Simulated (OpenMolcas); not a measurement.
# A workflow on BSiH2ClO (SMILES ClB1O[SiH2]1)

Wanted: a series of 11 runs (HF/ANO-RCC-MB, CASSCF(6,6)/ANO-RCC-VDZP, MC-PDFT[ftLSDA](6,6)/ANO-RCC-VDZP, CASPT2(6,6)/ANO-RCC-VDZP, CASPT2[IPEA 0.15](6,6)/ANO-RCC-VDZP, MC-PDFT[tOreLYP](6,6)/ANO-RCC-VDZP, RASSCF(6,10)/ANO-RCC-VDZP, CASPT2[IPEA 0](6,6)/ANO-RCC-VDZP) of BClH2OSi. 

The calculation is run with OpenMolcas 26.06.

1 further run of the same task is left out (it didn't finish).

### Step 1. The structure to begin with

BSiH2ClO: 6 atoms, total charge 0, spin state singlet. SMILES: `ClB1O[SiH2]1`. Geometry: relaxed at GFN2-xTB.

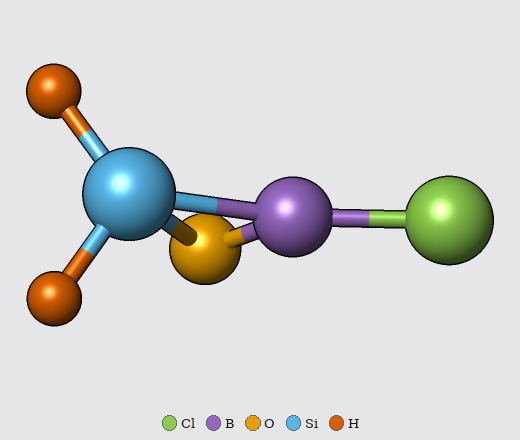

Viewed from a chosen angle; chlorine green, boron purple, oxygen amber, silicon blue, hydrogen orange.

### Step 2. The energy at HF/ANO-RCC-MB (DKH2) (run 1)

The input, coord.xyz:

```xyz
6

Cl    -0.120440    -2.687650     0.477090
B     -0.103780    -1.026170     0.157570
O     -1.017470    -0.199200    -0.342820
Si     0.450510     0.776260     0.016880
H      0.808540     1.356590    -1.269930
H     -0.017360     1.780180     0.961210
```

The input, step1.input:

```
&gateway
 coord = coord.xyz
 basis = ANO-RCC-MB
 group = NoSym

&seward

&scf
 prorbitals = 1
```

Started as:

```sh
$ export MOLCAS_MEM=1860
$ pymolcas step1.input > step1.log
```

Standard output:

```text
--- Start Module: gateway ---
[...]
--- Stop Module: gateway /rc=_RC_ALL_IS_WELL_ ---
--- Start Module: seward ---
[...]
      Basis functions           30
--- Stop Module: seward /rc=_RC_ALL_IS_WELL_ ---
[...]
--- Start Module: scf ---
[...]
       Convergence after  11 Iterations
[...]
::    Total SCF energy                               -851.0199071660
[...]
      Total spin, S                                     0.0000000000
[...]
      Total electronic charge=   46.000000
      Total            charge=   -0.000000
[...]
      Dipole Moment (debye):
      Origin of the operator (angstrom)=   -0.0895   -0.9089    0.1424
                   X=  2.0930E+00               Y=  1.9387E+00               Z=  3.9910E-01           Total=  2.8807E+00
      Quadrupole Moment (debye*angstrom):
[...]
--- Stop Module: scf /rc=_RC_ALL_IS_WELL_ ---
[...]
```

It took 2.6 s on 1 thread of Arm Neoverse V1, shared host; peak memory 0.41 GiB.

### Step 3. The excited states at CASSCF(6,6)/ANO-RCC-VDZP (DKH2, RICD fitting, 3 states averaged) (run 2)

coord.xyz is that of step 2.

The input, step2.input:

```
&GATEWAY
COORD=coord.xyz
BASIS=ANO-RCC-MB
GROUP=NoSym
&SEWARD
&RASSCF
FILEORB=$CurrDir/step1.ScfOrb
ALTER=4
1 14 21
1 19 22
1 24 27
1 26 28
SPIN=1
NACTEL=6 0 0
INACTIVE=20
RAS2=6
CIROOT=3 3 1
ORBLISTING=Nothing
>>> COPY $Project.RunFile RUNFIL1
>>> COPY $Project.RasOrb INPORB
&GATEWAY
COORD=coord.xyz
BASIS=ANO-RCC-VDZP
GROUP=NoSym
RICD
&SEWARD
>>> COPY $Project.RunFile RUNFIL2
&EXPBAS
&RASSCF
FILEORB=$Project.ExpOrb
SPIN=1
NACTEL=6 0 0
INACTIVE=20
RAS2=6
CIROOT=3 3 1
ORBLISTING=Nothing
```

Started as:

```sh
$ export MOLCAS_MEM=1860
$ pymolcas step2.input > step2.log
```

Standard output:

```text
--- Start Module: gateway ---
[...]
      Basis functions           30
[...]
      Number of active orbitals                  6
[...]
      Spin quantum number                      0.0
[...]
      Active orbitals                            6
[...]
      Number of CSFs                           175
[...]
      Number of root(s) required                 3
[...]
      Convergence after 43 iterations
[...]
      printout of CI-coefficients larger than  0.05 for root  1
      energy=    -851.070114
      conf/sym  111111     Coeff  Weight
             1  222000  -0.95326 0.90871
             2  22ud00  -0.05404 0.00292
             4  22u00d  -0.10697 0.01144
             9  u220d0   0.12159 0.01478
            16  220002   0.11775 0.01386
            20  2udu0d   0.07280 0.00530
[...]
      Natural orbitals and occupation numbers for root  1
      sym 1:   1.941781   1.977313   1.943822   0.016189   0.059501   0.061394
      Natural orbitals and occupation numbers for root  2
      sym 1:   1.983926   1.935527   1.010745   0.006887   1.012445   0.050470
      Natural orbitals and occupation numbers for root  3
      sym 1:   1.756757   1.946664   1.328877   0.046616   0.249913   0.671172
      ************************************************************************************************************************
      *                                                    Final results                                                     *
[...]
::    RASSCF root number  1 Total energy:   -851.07011386
::    RASSCF root number  2 Total energy:   -850.86926282
::    RASSCF root number  3 Total energy:   -850.80573842
[...]
      Basis functions           74
[...]
      Convergence after 34 iterations
[...]
      Natural orbitals and occupation numbers for root  1
      sym 1:   1.966647   1.987891   1.968760   0.033182   0.036380   0.007140
      Natural orbitals and occupation numbers for root  2
      sym 1:   1.962683   1.969700   1.375674   0.019781   0.044978   0.627183
      Natural orbitals and occupation numbers for root  3
      sym 1:   1.977075   1.951963   1.017224   0.003866   1.007924   0.041948
      ************************************************************************************************************************
      *                                                    Final results                                                     *
[...]
::    RASSCF root number  1 Total energy:   -851.36807985
::    RASSCF root number  2 Total energy:   -851.15744933
::    RASSCF root number  3 Total energy:   -851.15415160
[...]
      Total electronic charge=   46.000000
      Total            charge=   -0.000000
[...]
```

It took 16 s on 1 thread of Arm Neoverse V1, shared host; peak memory 0.41 GiB.

The roots found:

| excited state | energy (eV) |
| --- | --- |
| 1 | 5.732 |
| 2 | 5.821 |

Runs 3 to 5 aren't shown in full; the table further down has their settings and results.

### Step 4. A calculation of the kind “spin-orbit” at CASPT2(6,6)/ANO-RCC-VDZP (DKH2, RICD fitting, ipea shift 0.25 Eh, pt2 variant SS, real shift 0.2 Eh, 3 states averaged) (run 6)

coord.xyz is that of step 3.

The input, step6.input:

```
&gateway
 coord = coord.xyz
 basis = ANO-RCC-VDZP
 group = NoSym
 ricd
 amfi
 angmom = 0.0 0.0 0.0

&seward

&rasscf
 fileorb = $CurrDir/step2.RasOrb
 spin = 1
 nactel = 6 0 0
 inactive = 20
 ras2 = 6
 ciroot = 3 3 1
 orblisting = Nothing

&caspt2
 multistate = all
 nomultistate
 ipea = 0.25
 shift = 0.2
>>> COPY $Project.JobMix JOB001

&rasscf
 fileorb = $CurrDir/step2.RasOrb
 spin = 3
 nactel = 6 0 0
 inactive = 20
 ras2 = 6
 orblisting = Nothing

&caspt2
 ipea = 0.25
 shift = 0.2
>>> COPY $Project.JobMix JOB002

&rassi
 nrofjobiphs = 2 all
 spinorbit
 ejob
 socoupling = 0
```

Started as:

```sh
$ export MOLCAS_MEM=1860
$ pymolcas step6.input > step6.log
```

Standard output:

```text
--- Start Module: gateway ---
[...]
      Basis functions           74
[...]
      Number of active orbitals                  6
[...]
      Spin quantum number                      0.0
[...]
      Active orbitals                            6
[...]
      Number of CSFs                           175
[...]
      Number of root(s) required                 3
[...]
      Convergence after  4 iterations
[...]
      printout of CI-coefficients larger than  0.05 for root  1
      energy=    -851.368079
      conf/sym  111111     Coeff  Weight
             1  222000  -0.97399 0.94867
             4  22u00d  -0.11471 0.01316
            16  220002   0.07336 0.00538
            43  022020   0.09595 0.00921
            50  u2udd0  -0.05665 0.00321
            53  uu2dd0  -0.05112 0.00261
[...]
      Natural orbitals and occupation numbers for root  1
      sym 1:   1.966647   1.987892   1.968760   0.033182   0.036380   0.007140
      Natural orbitals and occupation numbers for root  2
      sym 1:   1.962683   1.969700   1.375669   0.019781   0.044978   0.627189
      Natural orbitals and occupation numbers for root  3
      sym 1:   1.977076   1.951963   1.017222   0.003866   1.007926   0.041947
      ************************************************************************************************************************
      *                                                    Final results                                                     *
[...]
::    RASSCF root number  1 Total energy:   -851.36807943
::    RASSCF root number  2 Total energy:   -851.15744950
[...]
      Convergence after 23 iterations
[...]
      Natural orbitals and occupation numbers for root  1
      sym 1:   1.961299   1.972681   1.006815   0.020436   0.039028   0.999741
      ************************************************************************************************************************
      *                                                    Final results                                                     *
[...]
      Total electronic charge=   46.000000
      Total            charge=   -0.000000
[...]
      Dipole Moment (debye):
      Origin of the operator (angstrom)=   -0.0895   -0.9089    0.1424
                   X=  4.6704E-02               Y= -1.2175E+00               Z=  2.5331E-01           Total=  1.2444E+00
      Quadrupole Moment (debye*angstrom):
[...]
--- Start Module: caspt2 ---
[...]
::    SO-RASSI State    3     Total energy:    -851.69232494511311
::    SO-RASSI State    4     Total energy:    -851.69232493369850
::    SO-RASSI State    5     Total energy:    -851.64202931160878
::    SO-RASSI State    6     Total energy:    -851.64032766746868
[...]
```

Run time: 15 s. Hardware: 1 thread of Arm Neoverse V1, shared host; peak memory 0.084 GiB.

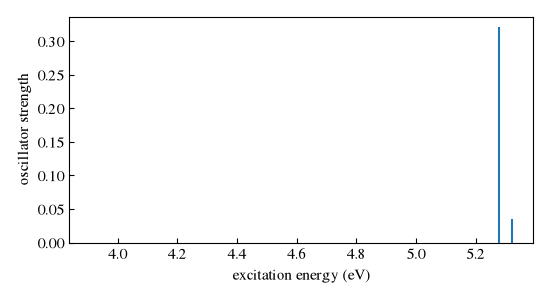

Vertical excitations as sticks.

The roots found:

| excited state | energy (eV) | strength | label |
| --- | --- | --- | --- |
| 1 | 3.908 | 0.0000 | triplet |
| 2 | 5.277 | 0.3206 | singlet |
| 3 | 5.323 | 0.0357 | singlet |

Runs 7 to 10 aren't shown in full; the table further down has their settings and results.

### Step 5. The excited states at CASSCF(6,6)/ANO-RCC-VDZP (DKH2, RICD fitting, 3 states averaged) (run 11)

coord.xyz is that of step 4.

The input, step11.inp:

```
* BClH2OSi CASSCF

&GATEWAY
  Coord = coord.xyz
  Basis = ANO-RCC-VDZP
  Group = NoSym
  RICD

&SEWARD

&RASSCF
  FileOrb = $CurrDir/step2.RasOrb
  Spin = 1
  Nactel = 6 0 0
  Inactive = 20
  Ras2 = 6
  CIRoot = 3 3 1
  OrbListing = Nothing

&RASSI
  NrOfJobIphs = 1 all
```

Started as:

```sh
$ export MOLCAS_MEM=1860
$ pymolcas step11.inp > step11.log
```

Standard output:

```text
--- Start Module: gateway ---
[...]
--- Stop Module: gateway /rc=_RC_ALL_IS_WELL_ ---
[...]
      Basis functions           74
[...]
--- Start Module: rasscf ---
[...]
      Number of active orbitals                  6
[...]
      Spin quantum number                      0.0
[...]
      Active orbitals                            6
[...]
      Number of CSFs                           175
[...]
      Number of root(s) required                 3
[...]
      Convergence after  4 iterations
[...]
      printout of CI-coefficients larger than  0.05 for root  1
      energy=    -851.368079
      conf/sym  111111     Coeff  Weight
             1  222000  -0.97399 0.94867
             4  22u00d  -0.11471 0.01316
            16  220002   0.07336 0.00538
            43  022020   0.09595 0.00921
            50  u2udd0  -0.05665 0.00321
            53  uu2dd0  -0.05112 0.00261
[...]
      Natural orbitals and occupation numbers for root  1
      sym 1:   1.966647   1.987892   1.968760   0.033182   0.036380   0.007140
      Natural orbitals and occupation numbers for root  2
      sym 1:   1.962683   1.969700   1.375669   0.019781   0.044978   0.627189
      Natural orbitals and occupation numbers for root  3
      sym 1:   1.977076   1.951963   1.017222   0.003866   1.007926   0.041947
      ************************************************************************************************************************
      *                                                    Final results                                                     *
[...]
::    RASSCF root number  1 Total energy:   -851.36807943
::    RASSCF root number  2 Total energy:   -851.15744950
::    RASSCF root number  3 Total energy:   -851.15415186
[...]
      Total electronic charge=   46.000000
      Total            charge=   -0.000000
[...]
      Dipole Moment (debye):
      Origin of the operator (angstrom)=   -0.0895   -0.9089    0.1424
                   X=  2.0404E+00               Y=  3.0286E+00               Z=  1.8042E-01           Total=  3.6563E+00
      Quadrupole Moment (debye*angstrom):
[...]
--- Start Module: rassi ---
[...]
::    RASSI State    1     Total energy:    -851.36807943052759
::    RASSI State    2     Total energy:    -851.15744949792509
::    RASSI State    3     Total energy:    -851.15415185978054
[...]
  SPIN-FREE ENERGIES:
  (Shifted by EMIN (a.u.) =       -851.3680794305)
 SF State       Relative EMIN(au)   Rel lowest level(eV)    D:o, cm**(-1)
     1             0.0000000000        0.0000000000              0.0000
     2             0.2106299326        5.7315324510          46227.9268
     3             0.2139275707        5.8212657563          46951.6747
[...]
```

Run time: 6.3 s. Hardware: 1 thread of Arm Neoverse V1, shared host; peak memory 0.084 GiB.

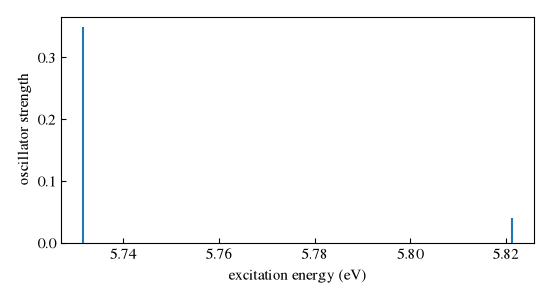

Vertical excitations as sticks.

The roots found:

| excited state | energy (eV) | strength |
| --- | --- | --- |
| 1 | 5.732 | 0.3483 |
| 2 | 5.821 | 0.0390 |

### Step 6. Overview of the runs

| run | level | swaps | integral approximation | partner | energy (Eh) | dipole moment (D) of the reference | wall time |
| --- | --- | --- | --- | --- | --- | --- | --- |
| 1 | HF/ANO-RCC-MB (DKH2) | – | none | base | -851.019907 | 2.88 | 2.6 s |
| 2 | CASSCF(6,6)/ANO-RCC-VDZP (DKH2, RICD fitting, 3 states averaged) | 4 | RICD | base | -851.368080 | 2.00 | 16 s |
| 3 | MC-PDFT[ftLSDA](6,6)/ANO-RCC-VDZP (DKH2, RICD fitting, 3 states averaged) | 0 | RICD | base | -850.744736 | – | 11 s |
| 4 | CASPT2(6,6)/ANO-RCC-VDZP (DKH2, RICD fitting, ipea shift 0.25 Eh, pt2 variant XDW, real shift 0.3 Eh, 3 states averaged) | 0 | RICD | base | -851.834633 | 2.00 | 9.3 s |
| 5 | CASPT2(6,6)/ANO-RCC-VDZP (DKH2, RICD fitting, ipea shift 0.25 Eh, pt2 variant SS, real shift 0.1 Eh) | 0 | RICD | base | -851.838889 | – | 74 s |
| 6 | CASPT2(6,6)/ANO-RCC-VDZP (DKH2, RICD fitting, ipea shift 0.25 Eh, pt2 variant SS, real shift 0.2 Eh, 3 states averaged) | 0 | RICD | base | -851.835952 | – | 15 s |
| 7 | CASPT2[IPEA 0.15](6,6)/ANO-RCC-VDZP (DKH2, RICD fitting, ipea shift 0.15 Eh, pt2 variant SS, sigma2 shift 0.3) | 0 | RICD | Si4–H5 1.31 Å | -851.827127 | 2.37 | 9 s |
| 8 | MC-PDFT[tOreLYP](6,6)/ANO-RCC-VDZP (DKH2, RICD fitting, hybrid share 0.25, 3 states averaged) | 0 | RICD | base | -852.647050 | 2.00 | 8.7 s |
| 9 | RASSCF(6,10)/ANO-RCC-VDZP (DKH2, RICD fitting, 3 states averaged) | 0 | RICD | base | not converged | – | 3.4 min |
| 10 | CASPT2[IPEA 0](6,6)/ANO-RCC-VDZP (DKH2, RICD fitting, ipea shift 0 Eh, pt2 variant SS, 3 states averaged, sigma1 shift 0.2) | 0 | RICD | triplet | -851.703179 | 1.04 | 12 s |
| 11 | CASSCF(6,6)/ANO-RCC-VDZP (DKH2, RICD fitting, 3 states averaged) | 0 | RICD | base | -851.368079 | 2.00 | 6.3 s |

### Step 7. What came out

| quantity | value |
| --- | --- |
| run 11, CASSCF(6,6)/ANO-RCC-VDZP: energy of the lowest of 3 roots | -851.36808 Eh |
| run 11, CASSCF(6,6)/ANO-RCC-VDZP: dipole moment (CASSCF density) | 2.00 D |
| run 11, CASSCF(6,6)/ANO-RCC-VDZP: lowest excitation energy within this active space | 5.73 eV |

In words: In run 1 the basis is minimal, so the values are rough. All runs together took 6.1 min, the longest 3.4 min. 1 of the 11 runs did not end normally.
